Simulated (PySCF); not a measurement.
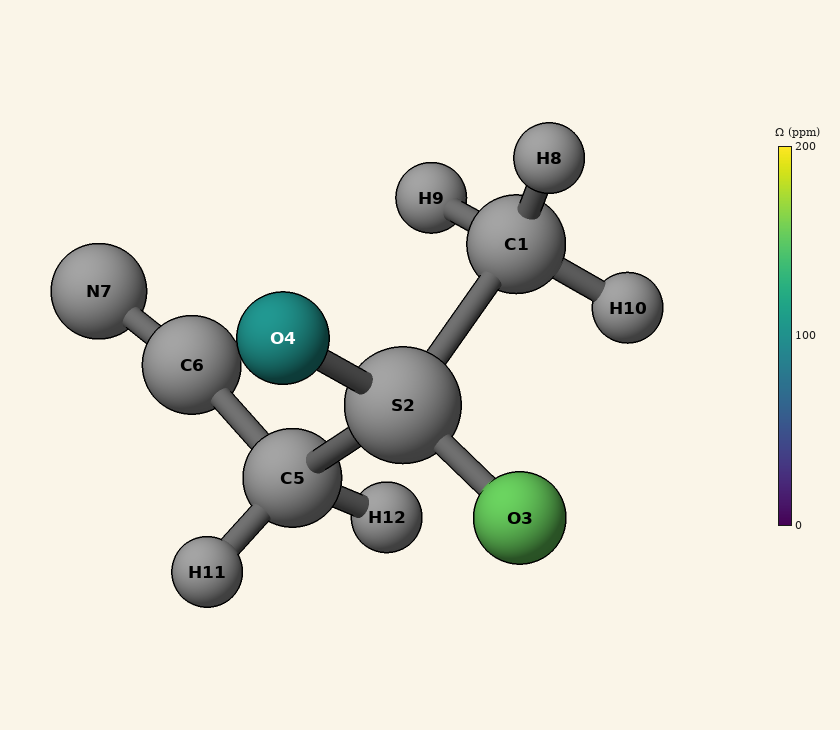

The O atoms are coloured by the span of their shielding tensor. Geometry: a frame of a GFN2-xTB molecular-dynamics simulation, not a minimum. Properties computed with GIAO PBE0/pcSseg-1 NMR shielding, non-relativistic, gas phase (PySCF 2.14.0). Principal shieldings σ11 ≤ σ22 ≤ σ33, span Ω = σ33 − σ11, skew κ = 3(σiso − σ22)/Ω.

> Which O atom has the most anisotropic shielding?

O3, with a span of 153 ppm.

Give the shielding tensors of the O atoms.

```
atom   σ11   σ22    σ33  σiso      Ω     κ
  O3  21.8  73.5  175.3  90.2  153.5  0.33
  O4  14.4  60.5  116.1  63.6  101.7  0.09
```

Shieldings and span in ppm.

The PBE0/pcSseg-1 NMR shielding run behind this (12 atoms in its input) needed 15 s on one thread of Arm Neoverse V1, with a peak memory of 0.73 GiB. The host was shared with other jobs.
